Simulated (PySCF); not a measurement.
Si3H7BrO: geometry relaxation

Si3H7BrO, computed with PBE0-D3(BJ)/def2-SVP geometry optimisation, gas phase (PySCF 2.14.0).

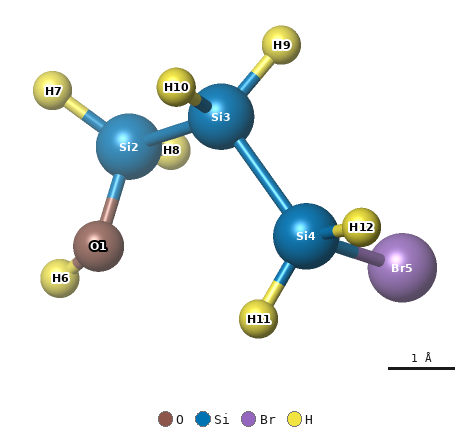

**Figure 1.** The structure as given in the input (ball-and-stick view, seen at a tilt; atoms are numbered from 1 in the order of the input). Bond lengths as drawn: Br–Si 2.25 Å, H–O 0.94 Å, H–Si 1.44 to 1.49 Å, O–Si 1.66 Å and Si–Si 2.29 to 2.36 Å.

## Input file
```
{"job": {"xc": "PBE0", "basis": "def2-SVP", "d3": "d3bj", "grid": 1, "shake": 0.01, "kind": "geom"}, "charge": 0, "multiplicity": 1}
O     -1.241380    -1.608920     0.503590
Si    -1.822580    -0.173350    -0.100140
Si     0.019620     1.126920     0.316090
Si     2.093160     0.050110    -0.047490
Br     2.307560    -0.301720    -2.255830
H     -1.776310    -2.382890     0.466810
H     -3.038690     0.204300     0.608520
H     -2.154570    -0.331220    -1.515500
H      0.029210     2.360030    -0.473530
H      0.123660     1.614580     1.723550
H      2.178810    -1.316730     0.481160
H      3.321200     0.730620     0.283750
```

The first line tells a small driver script what to run in PySCF; the rest is the geometry in Å.

Launch command:
```bash
OMP_NUM_THREADS=1 python <driver script> task.json out
```

## Output
```
step   0  E = -3520.75203801  max force = 0.017796
step   1  E = -3520.76083254  max force = 0.005624
step   2  E = -3520.76156736  max force = 0.003958
step   3  E = -3520.76191205  max force = 0.001042
step   4  E = -3520.76205138  max force = 0.001588
step   5  E = -3520.76219827  max force = 0.002137
step   6  E = -3520.76227871  max force = 0.001558
step   7  E = -3520.76240439  max force = 0.001300
step   8  E = -3520.76244041  max force = 0.001196
step   9  E = -3520.76247063  max force = 0.000830
step  10  E = -3520.76246630  max force = 0.000460
step  11  E = -3520.76246598  max force = 0.000428
step  12  E = -3520.76246694  max force = 0.000303
step  13  E = -3520.76246926  max force = 0.000258
optimisation converged
```

## Trajectory as extended XYZ (Å, eV, eV/Å), 14 frames, from step=0 to step=13
```
12
Properties=species:S:1:pos:R:3:forces:R:3 step=0 energy=-95804.54279
O    -1.2414   -1.6089    0.5036    0.7929   0.4442   0.2584
Si   -1.8226   -0.1734   -0.1001    0.4044  -0.7764   0.1603
Si    0.0196    1.1269    0.3161    0.8768   0.3472   0.4114
Si    2.0932    0.0501   -0.0475   -0.8731  -0.6061  -0.8984
Br    2.3076   -0.3017   -2.2558   -0.1234   0.0791  -0.2228
H    -1.7763   -2.3829    0.4668   -0.6605  -0.9151  -0.0642
H    -3.0387    0.2043    0.6085   -0.6060   0.4533   0.3427
H    -2.1546   -0.3312   -1.5155   -0.1115   0.1719  -0.6885
H     0.0292    2.3600   -0.4735    0.0195   0.4909  -0.4671
H     0.1237    1.6146    1.7235   -0.2282  -0.1031   0.2254
H     2.1788   -1.3167    0.4812   -0.1151  -0.3231   0.4500
H     3.3212    0.7306    0.2838    0.6243   0.7372   0.4929
12
Properties=species:S:1:pos:R:3:forces:R:3 step=1 energy=-95804.78210
O    -1.1794   -1.6615    0.5196   -0.0399  -0.1726   0.0439
Si   -1.7406   -0.2080   -0.0907    0.0347  -0.2864   0.0536
Si    0.0649    1.1961    0.3371    0.2694   0.2556   0.1244
Si    2.0385    0.0006   -0.0821   -0.1410  -0.0911  -0.2892
Br    2.1444   -0.3079   -2.3071   -0.0382   0.0372   0.0212
H    -1.7477   -2.4386    0.4579    0.0716   0.1599  -0.0234
H    -2.9836    0.2220    0.6140   -0.0972   0.0947   0.0007
H    -2.0364   -0.3206   -1.5487   -0.0319   0.0871  -0.0910
H     0.0762    2.4437   -0.4820   -0.0246  -0.0154  -0.1708
H     0.0975    1.6724    1.7561   -0.0817  -0.1256   0.0999
H     2.0382   -1.3626    0.5107    0.0093   0.0041   0.1441
H     3.2698    0.7382    0.3050    0.0694   0.0526   0.0865
12
Properties=species:S:1:pos:R:3:forces:R:3 step=2 energy=-95804.80209
O    -1.1748   -1.6761    0.5183   -0.0122   0.0014   0.0106
Si   -1.7284   -0.2171   -0.0878    0.0295  -0.0756   0.0100
Si    0.0750    1.2010    0.3478    0.1088   0.2035   0.0857
Si    2.0341    0.0001   -0.0876   -0.0288  -0.0535  -0.1236
Br    2.1050   -0.3185   -2.3108   -0.0207   0.0143   0.0465
H    -1.7476   -2.4446    0.4394   -0.0126   0.0068  -0.0223
H    -2.9795    0.2323    0.6030   -0.0107   0.0051  -0.0166
H    -2.0146   -0.2965   -1.5549   -0.0100   0.0192  -0.0025
H     0.0773    2.4357   -0.4986   -0.0291  -0.0518  -0.0599
H     0.0928    1.6596    1.7762   -0.0476  -0.0851   0.0095
H     2.0342   -1.3476    0.5467    0.0185   0.0211   0.0535
H     3.2680    0.7453    0.2981    0.0150  -0.0054   0.0091
12
Properties=species:S:1:pos:R:3:forces:R:3 step=3 energy=-95804.81147
O    -1.1746   -1.6889    0.5092   -0.0007   0.0318   0.0064
Si   -1.7111   -0.2198   -0.0862    0.0257   0.0536  -0.0232
Si    0.0851    1.2127    0.3680   -0.0015   0.0442   0.0161
Si    2.0322    0.0020   -0.0867    0.0181   0.0003   0.0406
Br    2.0458   -0.3481   -2.3010   -0.0113  -0.0104   0.0029
H    -1.7537   -2.4484    0.4012   -0.0219  -0.0355  -0.0172
H    -2.9733    0.2321    0.5860    0.0142  -0.0222  -0.0014
H    -1.9828   -0.2716   -1.5586    0.0043  -0.0147   0.0135
H     0.0703    2.4271   -0.5075   -0.0186  -0.0184   0.0122
H     0.0843    1.6512    1.8016   -0.0144  -0.0178  -0.0127
H     2.0435   -1.3243    0.5930    0.0115   0.0083  -0.0017
H     3.2759    0.7496    0.2708   -0.0057  -0.0192  -0.0356
12
Properties=species:S:1:pos:R:3:forces:R:3 step=4 energy=-95804.81526
O    -1.1706   -1.6935    0.4970    0.0000   0.0157   0.0101
Si   -1.6975   -0.2168   -0.0874    0.0065   0.0597  -0.0349
Si    0.0892    1.2228    0.3867   -0.0282  -0.0354  -0.0153
Si    2.0294    0.0039   -0.0799    0.0228   0.0139   0.0817
Br    1.9878   -0.3856   -2.2857   -0.0111  -0.0174  -0.0177
H    -1.7494   -2.4498    0.3644   -0.0052  -0.0244  -0.0129
H    -2.9688    0.2257    0.5734    0.0151  -0.0164   0.0065
H    -1.9556   -0.2549   -1.5628    0.0075  -0.0129   0.0117
H     0.0611    2.4261   -0.5022   -0.0026   0.0116   0.0339
H     0.0771    1.6531    1.8216   -0.0011   0.0122  -0.0119
H     2.0541   -1.3074    0.6283    0.0037   0.0033  -0.0109
H     3.2847    0.7502    0.2362   -0.0075  -0.0098  -0.0403
12
Properties=species:S:1:pos:R:3:forces:R:3 step=5 energy=-95804.81926
O    -1.1541   -1.6976    0.4672   -0.0025  -0.0029   0.0144
Si   -1.6727   -0.2085   -0.0927   -0.0263   0.0242  -0.0410
Si    0.0935    1.2409    0.4238   -0.0470  -0.1099  -0.0514
Si    2.0200    0.0063   -0.0628    0.0131   0.0118   0.0860
Br    1.8604   -0.4754   -2.2449    0.0038  -0.0174  -0.0305
H    -1.7227   -2.4522    0.2856    0.0207  -0.0018  -0.0061
H    -2.9601    0.2092    0.5520    0.0088  -0.0018   0.0152
H    -1.9041   -0.2205   -1.5727    0.0032   0.0001   0.0060
H     0.0454    2.4321   -0.4786    0.0258   0.0497   0.0494
H     0.0651    1.6637    1.8589    0.0108   0.0391  -0.0023
H     2.0744   -1.2740    0.6982   -0.0042  -0.0003  -0.0067
H     3.2965    0.7496    0.1557   -0.0062   0.0092  -0.0331
12
Properties=species:S:1:pos:R:3:forces:R:3 step=6 energy=-95804.82145
O    -1.1461   -1.6957    0.4530   -0.0046  -0.0041   0.0129
Si   -1.6709   -0.2048   -0.0973   -0.0240  -0.0053  -0.0273
Si    0.0911    1.2435    0.4313   -0.0310  -0.0801  -0.0423
Si    2.0169    0.0061   -0.0546   -0.0047   0.0000   0.0403
Br    1.8324   -0.5104   -2.2287    0.0069  -0.0109  -0.0177
H    -1.7054   -2.4540    0.2574    0.0233   0.0065  -0.0057
H    -2.9598    0.2018    0.5507    0.0035   0.0042   0.0121
H    -1.8991   -0.2088   -1.5772   -0.0034   0.0063  -0.0007
H     0.0439    2.4412   -0.4626    0.0306   0.0405   0.0351
H     0.0611    1.6672    1.8660    0.0077   0.0250   0.0048
H     2.0812   -1.2646    0.7210   -0.0025   0.0022   0.0053
H     3.2963    0.7519    0.1308   -0.0018   0.0158  -0.0169
12
Properties=species:S:1:pos:R:3:forces:R:3 step=7 energy=-95804.82487
O    -1.1260   -1.6882    0.4143   -0.0094   0.0028   0.0078
Si   -1.6773   -0.1974   -0.1110    0.0017  -0.0431   0.0074
Si    0.0814    1.2440    0.4385    0.0078   0.0333   0.0008
Si    2.0094    0.0045   -0.0360   -0.0356  -0.0288  -0.0669
Br    1.8014   -0.5907   -2.1927    0.0111   0.0046   0.0226
H    -1.6569   -2.4589    0.1908    0.0140   0.0099  -0.0091
H    -2.9625    0.1838    0.5579   -0.0060   0.0077   0.0001
H    -1.9119   -0.1808   -1.5886   -0.0165   0.0101  -0.0100
H     0.0505    2.4674   -0.4217    0.0255  -0.0009  -0.0104
H     0.0528    1.6673    1.8742   -0.0053  -0.0231   0.0148
H     2.0942   -1.2424    0.7745    0.0070   0.0082   0.0247
H     3.2864    0.7651    0.0896    0.0057   0.0193   0.0182
12
Properties=species:S:1:pos:R:3:forces:R:3 step=8 energy=-95804.82585
O    -1.1193   -1.6863    0.3969   -0.0093   0.0060   0.0068
Si   -1.6810   -0.1953   -0.1163    0.0085  -0.0274   0.0095
Si    0.0780    1.2442    0.4392    0.0079   0.0485   0.0078
Si    2.0064    0.0040   -0.0299   -0.0293  -0.0267  -0.0615
Br    1.7992   -0.6221   -2.1780    0.0139   0.0050   0.0251
H    -1.6389   -2.4606    0.1603    0.0076   0.0039  -0.0103
H    -2.9639    0.1772    0.5622   -0.0042   0.0035  -0.0021
H    -1.9234   -0.1681   -1.5927   -0.0148   0.0052  -0.0066
H     0.0567    2.4752   -0.4110    0.0163  -0.0103  -0.0148
H     0.0488    1.6606    1.8774   -0.0069  -0.0274   0.0100
H     2.0996   -1.2296    0.7998    0.0078   0.0069   0.0184
H     3.2793    0.7743    0.0819    0.0025   0.0127   0.0178
12
Properties=species:S:1:pos:R:3:forces:R:3 step=9 energy=-95804.82667
O    -1.1095   -1.6822    0.3541   -0.0063   0.0029   0.0042
Si   -1.6949   -0.1910   -0.1295    0.0164   0.0222   0.0037
Si    0.0684    1.2434    0.4332    0.0078   0.0427   0.0138
Si    2.0017    0.0034   -0.0152   -0.0038  -0.0025  -0.0109
Br    1.8324   -0.6876   -2.1440    0.0127   0.0012   0.0210
H    -1.6036   -2.4628    0.0873   -0.0060  -0.0091  -0.0121
H    -2.9691    0.1630    0.5754    0.0031  -0.0050  -0.0053
H    -1.9648   -0.1413   -1.6012   -0.0024  -0.0077   0.0005
H     0.0742    2.4893   -0.3959   -0.0121  -0.0211  -0.0152
H     0.0359    1.6356    1.8792   -0.0069  -0.0176  -0.0042
H     2.1116   -1.1985    0.8587    0.0021  -0.0009  -0.0029
H     3.2590    0.8023    0.0876   -0.0045  -0.0051   0.0074
12
Properties=species:S:1:pos:R:3:forces:R:3 step=10 energy=-95804.82656
O    -1.1107   -1.6831    0.3412   -0.0048   0.0004   0.0037
Si   -1.6973   -0.1901   -0.1351    0.0097   0.0237  -0.0032
Si    0.0655    1.2440    0.4306    0.0048   0.0144   0.0074
Si    2.0020    0.0045   -0.0067    0.0070   0.0081   0.0154
Br    1.8540   -0.7012   -2.1303    0.0078  -0.0021   0.0072
H    -1.6001   -2.4631    0.0640   -0.0051  -0.0073  -0.0102
H    -2.9703    0.1604    0.5738    0.0043  -0.0041  -0.0039
H    -1.9730   -0.1362   -1.6058    0.0031  -0.0073   0.0004
H     0.0758    2.4893   -0.3989   -0.0152  -0.0128  -0.0083
H     0.0277    1.6284    1.8783   -0.0042  -0.0025  -0.0062
H     2.1135   -1.1899    0.8772   -0.0028  -0.0035  -0.0055
H     3.2545    0.8107    0.1014   -0.0046  -0.0069   0.0033
12
Properties=species:S:1:pos:R:3:forces:R:3 step=11 energy=-95804.82655
O    -1.1155   -1.6857    0.3353   -0.0044  -0.0022   0.0031
Si   -1.6964   -0.1902   -0.1400    0.0012   0.0064  -0.0076
Si    0.0642    1.2446    0.4295    0.0033  -0.0106   0.0007
Si    2.0041    0.0065    0.0019    0.0090   0.0100   0.0220
Br    1.8717   -0.7027   -2.1204    0.0028  -0.0038  -0.0033
H    -1.6059   -2.4633    0.0526    0.0006   0.0004  -0.0067
H    -2.9706    0.1611    0.5660    0.0019   0.0003  -0.0024
H    -1.9699   -0.1368   -1.6111    0.0047  -0.0018  -0.0023
H     0.0721    2.4860   -0.4048   -0.0095  -0.0014  -0.0037
H     0.0197    1.6273    1.8770   -0.0018   0.0091  -0.0031
H     2.1132   -1.1873    0.8868   -0.0061  -0.0032  -0.0009
H     3.2548    0.8141    0.1168   -0.0017  -0.0031   0.0042
12
Properties=species:S:1:pos:R:3:forces:R:3 step=12 energy=-95804.82657
O    -1.1182   -1.6874    0.3315   -0.0049  -0.0028   0.0031
Si   -1.6953   -0.1903   -0.1441   -0.0020  -0.0047  -0.0074
Si    0.0633    1.2447    0.4293    0.0038  -0.0156  -0.0002
Si    2.0055    0.0076    0.0086    0.0064   0.0072   0.0148
Br    1.8802   -0.7043   -2.1133    0.0014  -0.0022  -0.0025
H    -1.6093   -2.4635    0.0454    0.0037   0.0038  -0.0050
H    -2.9708    0.1616    0.5590   -0.0002   0.0024  -0.0027
H    -1.9649   -0.1371   -1.6158    0.0039   0.0013  -0.0044
H     0.0690    2.4844   -0.4074   -0.0045   0.0023  -0.0032
H     0.0144    1.6287    1.8762   -0.0016   0.0114  -0.0014
H     2.1120   -1.1859    0.8940   -0.0064  -0.0026   0.0027
H     3.2558    0.8151    0.1261    0.0003  -0.0004   0.0061
12
Properties=species:S:1:pos:R:3:forces:R:3 step=13 energy=-95804.82664
O    -1.1195   -1.6883    0.3292   -0.0050  -0.0011   0.0031
Si   -1.6945   -0.1907   -0.1471   -0.0021  -0.0079  -0.0060
Si    0.0626    1.2448    0.4293    0.0035  -0.0133   0.0008
Si    2.0060    0.0081    0.0132    0.0042   0.0049   0.0087
Br    1.8840   -0.7051   -2.1087    0.0018  -0.0010   0.0008
H    -1.6104   -2.4637    0.0411    0.0041   0.0034  -0.0048
H    -2.9711    0.1619    0.5537   -0.0009   0.0026  -0.0037
H    -1.9607   -0.1371   -1.6194    0.0028   0.0019  -0.0047
H     0.0675    2.4837   -0.4085   -0.0018   0.0019  -0.0032
H     0.0110    1.6303    1.8757   -0.0020   0.0106  -0.0014
H     2.1100   -1.1853    0.8991   -0.0055  -0.0022   0.0035
H     3.2564    0.8150    0.1322    0.0008   0.0002   0.0070
```

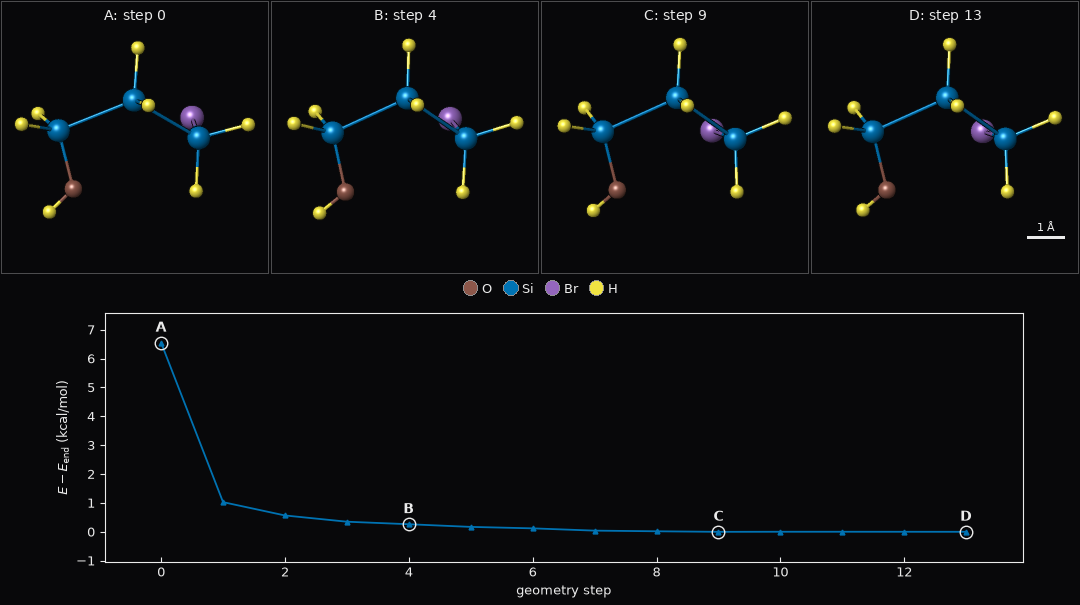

**Figure 2.** Frames of the relaxation (ball-and-stick view, seen at a tilt) above the curves, on which the letters mark them (steps are counted from 0).

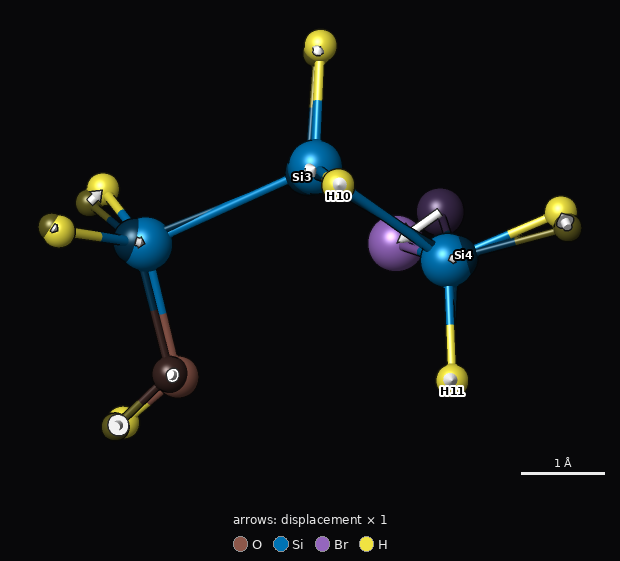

**Figure 3.** Start (faint) and end (solid) with the displacements as white arrows, at true length (ball-and-stick view, seen at a tilt). The two geometries are laid on each other by the best rigid fit. The energy falls by 6.55 kcal/mol in 13 geometry steps. Largest force component: 0.92 eV/Å at the start, 0.013 eV/Å at the end. Br5 moves most after the best rigid fit: 0.66 Å. By element the largest moves are Br 0.66 Å, H 0.40 Å, O 0.19 Å, Si 0.17 Å. Among the contacts that change: Si4–H12 1.443 → 1.493 Å, Si2–Si3 2.293 → 2.341 Å, Si2–H7 1.457 → 1.498 Å, Si3–Si4 2.365 → 2.341 Å. Among the angles that change: Si2–Si3–Si4 114.7° → 104.8°, Br5–Si4–H11 101.7° → 108.2°, Si3–Si4–H12 119.8° → 113.3°. (Atoms are counted from 1 in the order of the input.)

## Key numbers

| quantity | value |
| --- | --- |
| outcome | converged |
| total energy | −3520.762469 hartree |
| dipole moment | 1.65 D |
| point group | C1 |
| hardware | 1 CPU thread, shared host |
| wall time | 2.8 min |
| peak memory | 0.54 GiB |

Hardware used: one thread of Arm Neoverse V1. The machine was shared with other jobs.
